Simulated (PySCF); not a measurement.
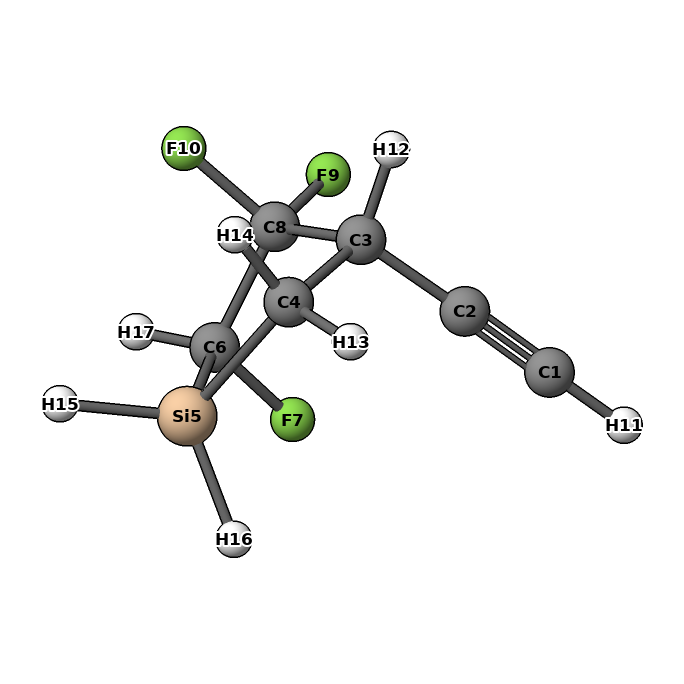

The questions are on isotropic NMR shieldings of the C atoms. The geometry was computed by an optimisation with GFN2-xTB. No frequency run is at hand to confirm it as a minimum. Level of theory: GIAO PBE0/pcSseg-1 NMR shielding, non-relativistic, gas phase (PySCF 2.14.0).

List the isotropic NMR shieldings of the C atoms.

```csv
atom,σ (ppm)
C1,104.2
C2,102.1
C3,147.9
C4,174.5
C6,97.6
C8,53.7
```

The geometry is semi-empirical. Around Si such bond lengths and angles can be off by a tenth of an ångström or more and by several degrees, and values that hang on the shape move with them.

Run time: the PBE0/pcSseg-1 NMR shielding run behind this (17 atoms in its input) took 45 s of wall time on one thread of Arm Neoverse V1, with a peak memory of 0.94 GiB. The host was shared, so the time is rough.
